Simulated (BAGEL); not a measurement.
# C2H4FNO (SMILES N/C=C(\O)F) at HF/3-21G (density fitting with qzvpp-jkfit)

Aim: the vertical singlet–triplet gap of C2H4FNO at HF/3-21G (density fitting with qzvpp-jkfit), from 2 runs. 

The results are computed with BAGEL 1.2.2.

2 further runs of the same task are left out: 2 that didn't finish.

## Step 1: The structure to begin with

C2H4FNO: 9 atoms, total charge 0, spin state singlet. As SMILES, `N/C=C(\O)F`. The coordinates come from a PBE0-D4/def2-TZVP relaxation. This is one conformer, not always the lowest.

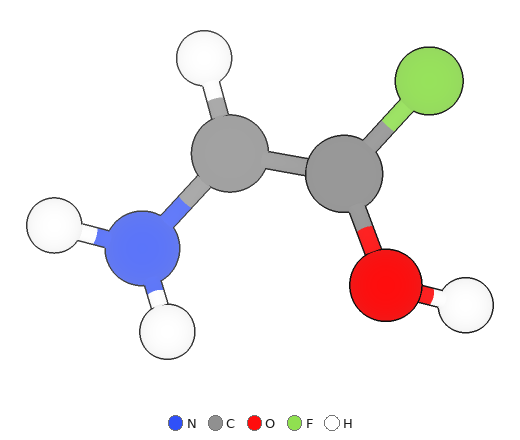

Viewed from a chosen angle; nitrogen blue, carbon grey, oxygen red, fluorine green, hydrogen white.

## Step 2: A single-point energy at HF/3-21G (density fitting with qzvpp-jkfit)

Input file input.json:

```json
{ "bagel" : [

{
  "title" : "molecule",
  "basis" : "3-21g",
  "df_basis" : "qzvpp-jkfit",
  "angstrom" : true,
  "geometry" : [
    { "atom" : "N", "xyz" : [   -0.396100,    0.066200,   -1.453200 ] },
    { "atom" : "C", "xyz" : [    0.563000,   -0.187600,   -0.466800 ] },
    { "atom" : "C", "xyz" : [    0.329700,   -0.119000,    0.835000 ] },
    { "atom" : "O", "xyz" : [   -0.795100,    0.366700,    1.391400 ] },
    { "atom" : "F", "xyz" : [    1.243900,   -0.510700,    1.737600 ] },
    { "atom" : "H", "xyz" : [   -1.222100,    0.510100,   -1.077100 ] },
    { "atom" : "H", "xyz" : [   -0.032200,    0.614300,   -2.219200 ] },
    { "atom" : "H", "xyz" : [    1.536700,   -0.521700,   -0.798800 ] },
    { "atom" : "H", "xyz" : [   -1.139400,   -0.264700,    2.033900 ] }
  ]
},
{
  "title" : "hf"
},
{
  "title" : "print",
  "file" : "orbitals.molden",
  "orbitals" : true
}

]}
```

Command:

```bash
$ BAGEL_NUM_THREADS=1 BAGEL input.json > input.out
```

The log of the run:

```text
* using 1 threads per process

  ===============================================================
  ===============================================================

  *** Geometry ***

  { "atom" : "N", "xyz" : [     -0.748521,      0.125100,     -2.746150 ] },
  { "atom" : "C", "xyz" : [      1.063916,     -0.354513,     -0.882124 ] },
  { "atom" : "C", "xyz" : [      0.623043,     -0.224877,      1.577921 ] },
  { "atom" : "O", "xyz" : [     -1.502521,      0.692963,      2.629365 ] },
  { "atom" : "F", "xyz" : [      2.350630,     -0.965083,      3.283588 ] },
  { "atom" : "H", "xyz" : [     -2.309434,      0.963949,     -2.035424 ] },
  { "atom" : "H", "xyz" : [     -0.060849,      1.160859,     -4.193680 ] },
  { "atom" : "H", "xyz" : [      2.903942,     -0.985870,     -1.509513 ] },
  { "atom" : "H", "xyz" : [     -2.153154,     -0.500211,      3.843514 ] },

  Number of auxiliary basis functions:      453

  Since a DF basis is specified, we compute 2- and 3-index integrals:
    o Being stored without compression. Storage requirement is 0.010 GB

  Number of basis functions:       53
  Number of electrons      :       40

    * METHOD: MOLECULE                             0.13

  *** RHF ***

  === Nuclear Repulsion ===
   177.5582969346

      * DIIS with orbital gradients will be used.

  === RHF iteration (3-21g) ===
      0       -304.92076293          0.02744631           0.03
      1       -305.04323570          0.01436079           0.02
      2       -305.08018278          0.00184281           0.02
      3       -305.08152184          0.00042752           0.02
      4       -305.08160830          0.00015342           0.02
      5       -305.08162589          0.00005955           0.02
      6       -305.08162738          0.00001805           0.02
      7       -305.08162755          0.00000522           0.02
      8       -305.08162757          0.00000155           0.03
      9       -305.08162757          0.00000083           0.02
     10       -305.08162757          0.00000015           0.02
     11       -305.08162757          0.00000007           0.02
     12       -305.08162757          0.00000002           0.02
     13       -305.08162757          0.00000001           0.02
    * SCF iteration converged.

    * Permanent dipole moment:
           (    0.284264,    -0.119822,     0.200079) a.u.

    * METHOD: HF                                   0.43

    * METHOD: PRINT                                0.01

  ===============================================================
```

Run time: 0.72 s. Hardware: 1 thread of Arm Neoverse V2, shared host; peak memory 0.081 GiB.

## Step 3: The triplet

input.json, as its differences from that of step 2:

```diff
@@ -20,3 +20,4 @@
 {
-  "title" : "hf"
+  "title" : "uhf",
+  "nopen" : 2
 },
```

Command:

```bash
$ BAGEL_NUM_THREADS=1 BAGEL input.json > input.out
```

The log of the run:

```text
* using 1 threads per process

  ===============================================================
  ===============================================================

  *** Geometry ***

  { "atom" : "N", "xyz" : [     -0.748521,      0.125100,     -2.746150 ] },
  { "atom" : "C", "xyz" : [      1.063916,     -0.354513,     -0.882124 ] },
  { "atom" : "C", "xyz" : [      0.623043,     -0.224877,      1.577921 ] },
  { "atom" : "O", "xyz" : [     -1.502521,      0.692963,      2.629365 ] },
  { "atom" : "F", "xyz" : [      2.350630,     -0.965083,      3.283588 ] },
  { "atom" : "H", "xyz" : [     -2.309434,      0.963949,     -2.035424 ] },
  { "atom" : "H", "xyz" : [     -0.060849,      1.160859,     -4.193680 ] },
  { "atom" : "H", "xyz" : [      2.903942,     -0.985870,     -1.509513 ] },
  { "atom" : "H", "xyz" : [     -2.153154,     -0.500211,      3.843514 ] },

  Number of auxiliary basis functions:      453

  Since a DF basis is specified, we compute 2- and 3-index integrals:
    o Being stored without compression. Storage requirement is 0.010 GB

  Number of basis functions:       53
  Number of electrons      :       40

    * METHOD: MOLECULE                             0.13

  *** Open-shell HF ***

  === Nuclear Repulsion ===
   177.5582969346

      * DIIS with orbital gradients will be used.

  === UHF iteration (3-21g) ===
      0       -304.76482981          0.04930590           0.05
      1       -304.89152499          0.02781256           0.05
      2       -304.92565222          0.01631027           0.05
      3       -304.94030008          0.00212195           0.05
      4       -304.94408833          0.00114902           0.05
      5       -304.94503565          0.00067482           0.05
      6       -304.94556591          0.00026419           0.05
      7       -304.94561020          0.00010464           0.05
      8       -304.94561702          0.00005069           0.05
      9       -304.94561872          0.00001960           0.05
     10       -304.94561909          0.00000848           0.05
     11       -304.94561916          0.00000477           0.05
     12       -304.94561918          0.00000226           0.05
     13       -304.94561919          0.00000112           0.05
     14       -304.94561919          0.00000044           0.05
     15       -304.94561919          0.00000023           0.05
     16       -304.94561919          0.00000012           0.05
     17       -304.94561919          0.00000006           0.05
     18       -304.94561919          0.00000003           0.05
     19       -304.94561919          0.00000001           0.05
     20       -304.94561919          0.00000001           0.05
    * SCF iteration converged.

    * S^2 (UHF) is 2.0183

    * Permanent dipole moment:
           (    0.380663,    -0.127908,     0.314691) a.u.

    * METHOD: UHF                                  1.16

    * METHOD: PRINT                                0.01

  ===============================================================
```

Wall time 1.4 s (1 thread of Arm Neoverse V2, shared host); peak memory 0.081 GiB.

## Step 4: What came out

Level: HF/3-21G (density fitting with qzvpp-jkfit).

| quantity | value |
| --- | --- |
| singlet: total energy | -305.08163 Eh |
| singlet: dipole moment | 0.93 D |
| singlet: HOMO energy | -8.34 eV |
| singlet: LUMO energy | 5.94 eV |
| singlet: HOMO–LUMO gap | 14.27 eV |
| triplet: total energy | -304.94562 Eh |
| triplet: dipole moment | 1.30 D |
| triplet: ⟨S²⟩ | 2.018 |
| vertical energy of the triplet above the singlet | 3.701 eV |

**Reading.** At this shape the triplet lies 3.70 eV (85 kcal/mol) above the singlet.
